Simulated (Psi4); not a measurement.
## CH$_{7}$SbSi: property calculation

System: CH$_{7}$SbSi, SMILES [CH3][SbH][SiH3].
Method: PBE0/def2-TZVPP, RKS, dispersion D4, core potentials def2 (Psi4 1.11).

The geometry was optimised with PBE0/def2-TZVP.

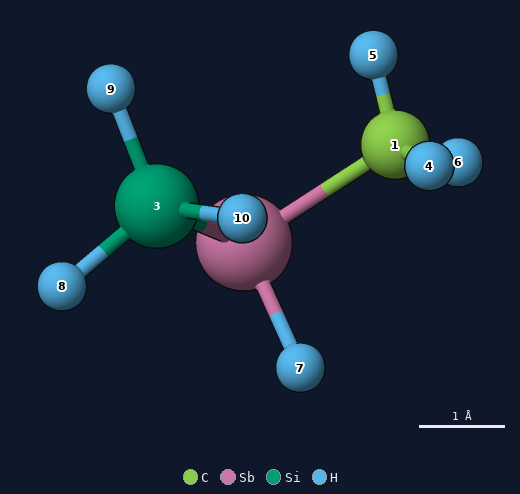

Figure 1. The structure (ball-and-stick view, seen at a tilt; atoms are numbered from 1 in the order of the input). Sticks mark near contacts. Bond lengths as drawn: C–H 1.09 Å, C–Sb 2.17 Å, H–Sb 1.71 Å, H–Si 1.49 Å and Sb–Si 2.57 Å.

Summary

```json
{"quantity": "outcome", "value": "converged"}
{"quantity": "total energy", "value": "−571.914451 hartree"}
{"quantity": "dispersion energy", "value": "−0.006914 hartree"}
{"quantity": "basis functions", "value": "221"}
{"quantity": "HOMO", "value": "−6.87 eV"}
{"quantity": "LUMO", "value": "−0.46 eV"}
{"quantity": "dipole moment", "value": "0.79 D"}
{"quantity": "hardware", "value": "2 threads of AMD EPYC (Zen 3), 32 GiB of memory available, shared host"}
{"quantity": "wall time", "value": "22 s (CPU time 70 s)"}
{"quantity": "peak memory", "value": "2.9 GiB"}
```

The input (calc.inp)
```
memory 4400 mb

molecule {
  C     -1.90086228     2.37559172    -1.52057757
  Sb    -1.32179917    -1.65854270    -1.95605362
  Si     1.47269569    -1.99608747     2.00377866
  H     -0.12956718     3.33913472    -1.11729112
  H     -3.22691145     2.68239253     0.02516926
  H     -2.71722586     3.11503021    -3.26009126
  H      1.30377119    -1.33015932    -3.81748677
  H      2.86757625    -4.43643065     2.01494505
  H     -0.15581359    -1.89548601     4.29521709
  H      3.32391487     0.11760522     2.14304391
  units au
  symmetry c1
}

set basis def2-TZVPP
set reference rks
set scf_type df
set dft_radial_points 99
set dft_spherical_points 590

e, wfn = energy('pbe0-d4', return_wfn=True)
oeprop(wfn, 'DIPOLE', 'MULLIKEN_CHARGES', 'LOWDIN_CHARGES', 'WIBERG_LOWDIN_INDICES', title='PBE0-D4')
```

Command:
```bash
psi4 -n 2 calc.inp calc.out
```

Log
```
Psi4 1.11 release

   => Loading Basis Set <=

    Name: DEF2-TZVPP
    Role: ORBITAL
    Keyword: BASIS

    !!!  WARNING: ECP capability is in beta. Please check occupations closely.  !!!

   => PBE0-D4(BJ,EEQ)ATM: Empirical Dispersion <=

        a1 =       0.400856
        a2 =       5.029288
       alp =      16.000000
        s6 =       1.000000
        s8 =       1.200655
        s9 =       1.000000
        ga =       3.000000
        gc =       2.000000
        wf =       6.000000

         ---------------------------------------------------------
                                   SCF
                              RKS Reference
                        2 Threads,   4196 MiB Core
         ---------------------------------------------------------

  ==> Geometry <==

    Molecular point group: c1
    Full point group: C1

    Geometry (in Bohr), charge = 0, multiplicity = 1:

       Center              X                  Y                   Z               Mass
    ------------   -----------------  -----------------  -----------------  -----------------
         C           -1.066352921455     3.722876024337    -0.339195665930    12.000000000000
         SB          -0.487289811455    -0.311258395663    -0.774671715930   120.903812000000
         SI           2.307205048545    -0.648803165663     3.185160564070    27.976926534650
         H            0.704942178545     4.686419024337     0.064090784070     1.007825032230
         H           -2.392402091455     4.029676834337     1.206551164070     1.007825032230
         H           -1.882716501455     4.462314514337    -2.078709355930     1.007825032230
         H            2.138280548545     0.017124984337    -2.636104865930     1.007825032230
         H            3.702085608545    -3.089146345663     3.196326954070     1.007825032230
         H            0.678695768545    -0.548201705663     5.476598994070     1.007825032230
         H            4.158424228545     1.464889524337     3.324425814070     1.007825032230

  Running in c1 symmetry.

  Rotational constants: A =      0.22338  B =      0.08890  C =      0.06737 [cm^-1]
  Rotational constants: A =   6696.90415  B =   2665.01110  C =   2019.57397 [MHz]
  Nuclear repulsion =  183.003678973245343

  Charge       = 0
  Multiplicity = 1
  Electrons    = 50
  Nalpha       = 25
  Nbeta        = 25

  ==> Algorithm <==

  SCF Algorithm Type is DF.
  DIIS enabled.
  MOM disabled.
  Fractional occupation disabled.
  Guess Type is SAD.
  Energy threshold   = 1.00e-06
  Density threshold  = 1.00e-06
  Integral threshold = 1.00e-12

  ==> Primary Basis <==

  Basis Set: DEF2-TZVPP
    Blend: DEF2-TZVPP
    Number of shells: 83
    Number of basis functions: 221
    Number of Cartesian functions: 248
    Spherical Harmonics?: true
    Max angular momentum: 3

  Core potential: DEF2-TZVPP
    Number of shells: 4
    Number of ECP primitives: 18
    Number of ECP core electrons: 28
    Max angular momentum: 3

  ==> DFT Potential <==

   => LibXC <=

    Version 7.1.2

   => Composite Functional: PBE0-D4BJEEQATM <=

    PBE0-d4bjeeqatm Hyb-GGA Exchange-Correlation Functional

    Deriv               =              1
    GGA                 =           TRUE
    Meta                =          FALSE

    Exchange Hybrid     =           TRUE
    MP2 Hybrid          =          FALSE

   => Exchange Functionals <=

    0.7500   Perdew, Burke & Ernzerhof

   => Exact (HF) Exchange <=

    0.2500               HF

   => Correlation Functionals <=

    1.0000   Perdew, Burke & Ernzerhof

   => LibXC Density Thresholds  <==

    XC_HYB_GGA_XC_PBEH:  1.00E-15

   => Molecular Quadrature <=

    Radial Scheme          =       TREUTLER
    Pruning Scheme         =           NONE
    Nuclear Scheme         =       TREUTLER

    Blocking Scheme        =         OCTREE
    BS radius alpha        =              1
    Pruning alpha          =              1
    Radial Points          =             99
    Spherical Points       =            590
    Total Points           =         552928
    Total Blocks           =           3957
    Max Points             =            256
    Max Functions          =            216
    Weights Tolerance      =       1.00E-15

   => Loading Basis Set <=

    Name: (DEF2-TZVPP AUX)
    Role: JKFIT
    Keyword: DF_BASIS_SCF

  ==> Integral Setup <==

  DFHelper Memory: AOs need 0.201 GiB; user supplied 0.701 GiB.
  SCF_SUBTYPE=INCORE selected. In-core MEM_DF algorithm will be used.
  Using in-core AOs.

  ==> MemDFJK: Density-Fitted J/K Matrices <==

    J tasked:                   Yes
    K tasked:                   Yes
    wK tasked:                   No
    Memory [MiB]:               717
    Algorithm:                 Core
    Schwarz Cutoff:           1E-12
    Mask sparsity (%):       6.3307
    Fitting Condition:        1E-10

   => Auxiliary Basis Set <=

  Basis Set: (DEF2-TZVPP AUX)
    Blend: DEF2-UNIVERSAL-JKFIT
    Number of shells: 151
    Number of basis functions: 547
    Number of Cartesian functions: 693
    Spherical Harmonics?: true
    Max angular momentum: 5

  Cached 100.0% of DFT collocation blocks in 2.373 [GiB].

  Minimum eigenvalue in the overlap matrix is 4.9996438868E-04.
  Reciprocal condition number of the overlap matrix is 6.8338529609E-05.
    Using symmetric orthogonalization.

  ==> Pre-Iterations <==

  SCF Guess: Superposition of Atomic Densities via on-the-fly atomic UHF (no occupation information).

   -------------------------
    Irrep   Nso     Nmo
   -------------------------
     A        221     221
   -------------------------
    Total     221     221
   -------------------------

  ==> Iterations <==

                           Total Energy        Delta E     RMS |[F,P]|

   @DF-RKS iter SAD:  -570.10776394064294   -5.70108e+02   0.00000e+00
   @DF-RKS iter   1:  -571.40808548624113   -1.30032e+00   4.65093e-03 DIIS/ADIIS
   @DF-RKS iter   2:  -571.20226802692730    2.05817e-01   5.36022e-03 DIIS/ADIIS
   @DF-RKS iter   3:  -571.89854724724307   -6.96279e-01   8.14751e-04 DIIS/ADIIS
   @DF-RKS iter   4:  -571.91172645348911   -1.31792e-02   3.58031e-04 DIIS/ADIIS
   @DF-RKS iter   5:  -571.91437786957943   -2.65142e-03   5.96280e-05 DIIS
   @DF-RKS iter   6:  -571.91444450734946   -6.66378e-05   1.58052e-05 DIIS
   @DF-RKS iter   7:  -571.91445067466759   -6.16732e-06   4.58751e-06 DIIS
   @DF-RKS iter   8:  -571.91445105299692   -3.78329e-07   7.37940e-07 DIIS
  Energy and wave function converged.

  ==> Post-Iterations <==

   Electrons on quadrature grid:
      Ntotal   =   50.0000022574 ; deviation = 2.257e-06

    Orbital Energies [Eh]
    ---------------------

    Doubly Occupied:

       1A    -66.242779     2A    -10.227336     3A     -5.749977
       4A     -5.325174     5A     -3.969083     6A     -3.968632
       7A     -3.964269     8A     -3.658979     9A     -3.658284
      10A     -3.658229    11A     -1.307946    12A     -1.307294
      13A     -1.303961    14A     -1.303061    15A     -1.301087
      16A     -0.723204    17A     -0.582095    18A     -0.518108
      19A     -0.427941    20A     -0.426361    21A     -0.364408
      22A     -0.361798    23A     -0.328312    24A     -0.297804
      25A     -0.252386

    Virtual:

      26A     -0.016882    27A     -0.005871    28A      0.017554
      29A      0.038052    30A      0.045740    31A      0.062631
      32A      0.088913    33A      0.100542    34A      0.112558
      35A      0.121936    36A      0.140578    37A      0.152865
      38A      0.170843    39A      0.176504    40A      0.180984
      41A      0.183687    42A      0.196309    43A      0.207210
      44A      0.237917    45A      0.272337    46A      0.274417
      47A      0.295268    48A      0.313158    49A      0.328218
      50A      0.347826    51A      0.355952    52A      0.364458
      53A      0.383795    54A      0.412992    55A      0.432938
      56A      0.445154    57A      0.469680    58A      0.491761
      59A      0.496036    60A      0.525050    61A      0.549978
      62A      0.557683    63A      0.608023    64A      0.611883
      65A      0.659909    66A      0.673484    67A      0.690264
      68A      0.725418    69A      0.734537    70A      0.749814
      71A      0.762315    72A      0.828089    73A      0.834102
      74A      0.848900    75A      0.867693    76A      0.875827
      77A      0.896914    78A      0.913793    79A      0.917755
      80A      0.935162    81A      0.960837    82A      0.976147
      83A      0.985737    84A      1.000216    85A      1.005063
      86A      1.010281    87A      1.039582    88A      1.058634
      89A      1.102396    90A      1.115547    91A      1.148336
      92A      1.159230    93A      1.178497    94A      1.189674
      95A      1.204074    96A      1.212002    97A      1.227144
      98A      1.253639    99A      1.259507   100A      1.278958
     101A      1.308973   102A      1.323666   103A      1.359657
     104A      1.365387   105A      1.394803   106A      1.414521
     107A      1.423271   108A      1.428876   109A      1.446876
     110A      1.476010   111A      1.479940   112A      1.485332
     113A      1.508052   114A      1.525378   115A      1.555369
     116A      1.582469   117A      1.616200   118A      1.643209
     119A      1.667483   120A      1.844760   121A      1.879843
     122A      1.923914   123A      2.219340   124A      2.395602
     125A      2.469213   126A      2.485807   127A      2.501727
     128A      2.516690   129A      2.555582   130A      2.567490
     131A      2.599608   132A      2.627746   133A      2.654032
     134A      2.675525   135A      2.743433   136A      2.773109
     137A      2.798441   138A      2.810844   139A      2.825773
     140A      2.893377   141A      2.912695   142A      2.943792
     143A      2.962869   144A      3.104754   145A      3.116813
     146A      3.159845   147A      3.206859   148A      3.209635
     149A      3.273445   150A      3.290772   151A      3.308104
     152A      3.316105   153A      3.340650   154A      3.343775
     155A      3.367268   156A      3.412652   157A      3.423807
     158A      3.441916   159A      3.444294   160A      3.483598
     161A      3.496415   162A      3.513912   163A      3.557257
     164A      3.560409   165A      3.597110   166A      3.620283
     167A      3.647301   168A      3.671117   169A      3.711362
     170A      3.735147   171A      3.784843   172A      3.793027
     173A      3.812882   174A      3.825614   175A      3.845300
     176A      3.879589   177A      3.915232   178A      3.926077
     179A      3.950512   180A      3.964648   181A      3.979635
     182A      3.995261   183A      4.016087   184A      4.044236
     185A      4.079847   186A      4.120124   187A      4.128301
     188A      4.135838   189A      4.163611   190A      4.265577
     191A      4.432157   192A      4.527843   193A      4.532842
     194A      4.540867   195A      4.555882   196A      4.563015
     197A      4.599920   198A      4.671913   199A      4.682982
     200A      4.739190   201A      5.055358   202A      5.063627
     203A      5.144415   204A      5.160609   205A      5.188246
     206A      5.255049   207A      5.282101   208A      5.327020
     209A      5.336488   210A      5.564528   211A      5.573174
     212A      6.531615   213A      6.775546   214A      6.783951
     215A     11.959091   216A     23.443540   217A     39.304387
     218A     39.365328   219A     39.423079   220A     40.356466
     221A    113.022990

    Final Occupation by Irrep:
              A
    DOCC [    25 ]
    NA   [    25 ]
    NB   [    25 ]

  @DF-RKS Final Energy:  -571.91445105299692

   => Energetics <=

    Nuclear Repulsion Energy =            183.0036789732453428
    One-Electron Energy =               -1241.6005430829113720
    Two-Electron Energy =                 523.2474800557744175
    DFT Exchange-Correlation Energy =     -36.5581529206265827
    Empirical Dispersion Energy =          -0.0069140784786661
    VV10 Nonlocal Energy =                  0.0000000000000000
    Total Energy =                       -571.9144510529969239

Computation Completed

Properties will be evaluated at   0.000000,   0.000000,   0.000000 [a0]

Properties computed using the SCF density matrix

 Multipole Moments:

 ------------------------------------------------------------------------------------
     Multipole            Electronic (a.u.)      Nuclear  (a.u.)        Total (a.u.)
 ------------------------------------------------------------------------------------

 L = 1.  Multiply by 2.5417464519 to convert [e a0] to [Debye]
 Dipole X            :        -21.9503260           21.8023972           -0.1479287
 Dipole Y            :        -16.8463514           17.1181456            0.2717942
 Dipole Z            :        -33.3354366           33.2928039           -0.0426327
 Magnitude           :                                                    0.3123660

 ------------------------------------------------------------------------------------

	total time  =         21 seconds =       0.35 minutes

Properties will be evaluated at   0.000000,   0.000000,   0.000000 [a0]

Properties computed using the PBE0-D4 density matrix

 Multipole Moments:

 ------------------------------------------------------------------------------------
     Multipole            Electronic (a.u.)      Nuclear  (a.u.)        Total (a.u.)
 ------------------------------------------------------------------------------------

 L = 1.  Multiply by 2.5417464519 to convert [e a0] to [Debye]
 Dipole X            :        -21.9503260           21.8023972           -0.1479287
 Dipole Y            :        -16.8463514           17.1181456            0.2717942
 Dipole Z            :        -33.3354366           33.2928039           -0.0426327
 Magnitude           :                                                    0.3123660

 ------------------------------------------------------------------------------------
  Mulliken Charges: (a.u.)
   Center  Symbol    Alpha    Beta     Spin     Total
       1     C     3.26104  3.26104  0.00000 -0.52208
       2    SB    11.35744 11.35744  0.00000  0.28513
       3    SI     6.96533  6.96533  0.00000  0.06933
       4     H     0.43383  0.43383  0.00000  0.13235
       5     H     0.43264  0.43264  0.00000  0.13472
       6     H     0.43260  0.43260  0.00000  0.13480
       7     H     0.54661  0.54661  0.00000 -0.09322
       8     H     0.52317  0.52317  0.00000 -0.04633
       9     H     0.52401  0.52401  0.00000 -0.04802
      10     H     0.52334  0.52334  0.00000 -0.04667

   Total alpha = 25.00000, Total beta = 25.00000, Total charge =  0.00000

  Lowdin Charges: (a.u.)
   Center  Symbol    Alpha    Beta     Spin     Total
       1     C     3.09812  3.09812  0.00000 -0.19623
       2    SB    11.29258 11.29258  0.00000  0.41484
       3    SI     6.87985  6.87985  0.00000  0.24029
       4     H     0.50580  0.50580  0.00000 -0.01159
       5     H     0.50448  0.50448  0.00000 -0.00896
       6     H     0.50518  0.50518  0.00000 -0.01037
       7     H     0.55887  0.55887  0.00000 -0.11774
       8     H     0.55112  0.55112  0.00000 -0.10224
       9     H     0.55170  0.55170  0.00000 -0.10340
      10     H     0.55230  0.55230  0.00000 -0.10460

  Total alpha = 25.00000, Total beta = 25.00000, Total charge =  0.00000

  Wiberg Bond Indices using Orthogonal Lowdin Orbitals:

  Irrep: 1 Size: 10 x 10

                 1                   2                   3                   4                   5

    1     0.00000000000000     1.12538900820296     0.08527111795442     0.99354229793734     0.99355265705064
    2     1.12538900820296     0.00000000000000     1.20929737763742     0.10159556333961     0.10059206009000
    3     0.08527111795442     1.20929737763742     0.00000000000000     0.00822933462925     0.00486966790327
    4     0.99354229793734     0.10159556333961     0.00822933462925     0.00000000000000     0.09645579127743
    5     0.99355265705064     0.10059206009000     0.00486966790327     0.09645579127743     0.00000000000000
    6     0.99304850554323     0.10094589665953     0.01041834233408     0.09673459072108     0.09792526268196
    7     0.04795084903562     1.05028658121495     0.06854447053763     0.00307282995858     0.00683668830499
    8     0.00575585768982     0.05437188514956     0.98636220204004     0.00058881640478     0.00050227006728
    9     0.00152699426071     0.05459701581858     0.98654680284342     0.00017602626639     0.00019822196972
   10     0.00371304179471     0.05843416742051     0.98353270463119     0.00160776666192     0.00028479025477

                 6                   7                   8                   9                  10

    1     0.99304850554323     0.04795084903562     0.00575585768982     0.00152699426071     0.00371304179471
    2     0.10094589665953     1.05028658121495     0.05437188514956     0.05459701581858     0.05843416742051
    3     0.01041834233408     0.06854447053763     0.98636220204004     0.98654680284342     0.98353270463119
    4     0.09673459072108     0.00307282995858     0.00058881640478     0.00017602626639     0.00160776666192
    5     0.09792526268196     0.00683668830499     0.00050227006728     0.00019822196972     0.00028479025477
    6     0.00000000000000     0.00220506189980     0.00107035226392     0.00028529145961     0.00039870810864
    7     0.00220506189980     0.00000000000000     0.00097045128160     0.00581323709157     0.00158494065500
    8     0.00107035226392     0.00097045128160     0.00000000000000     0.03890193075706     0.03857950827173
    9     0.00028529145961     0.00581323709157     0.03890193075706     0.00000000000000     0.03886351786998
   10     0.00039870810864     0.00158494065500     0.03857950827173     0.03886351786998     0.00000000000000

  Atomic Valences:

 #  #
 Irrep: 1
      1:    4.249750329469450
      2:    3.855509555533136
      3:    4.343072020510720
      4:    1.302003017196374
      5:    1.301217409600067
      6:    1.303032011671844
      7:    1.187265109979752
      8:    1.127103273925796
      9:    1.126909038337026
     10:    1.126999145668449

    Psi4 run time: 0:00:20.25
```

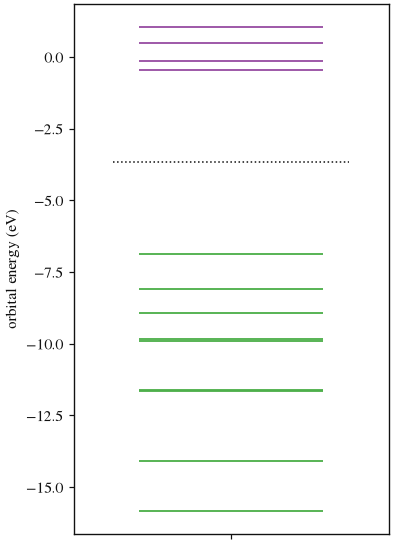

Figure 2. Orbital energies near the frontier; the dotted line parts filled from empty levels, and levels within 0.02 eV of each other stand side by side. Highest filled −6.87 eV, lowest empty −0.46 eV, 6.41 eV apart.

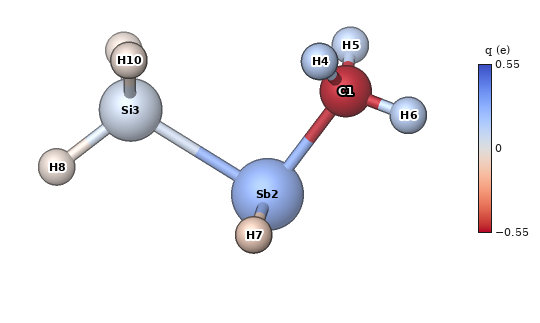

Figure 3. Mulliken charges, as the colour of each atom (ball-and-stick view, seen at a tilt; atoms are numbered from 1 in the order of the input). By element: C −0.52, Sb +0.29, Si +0.07 and H −0.09 to +0.13 e.
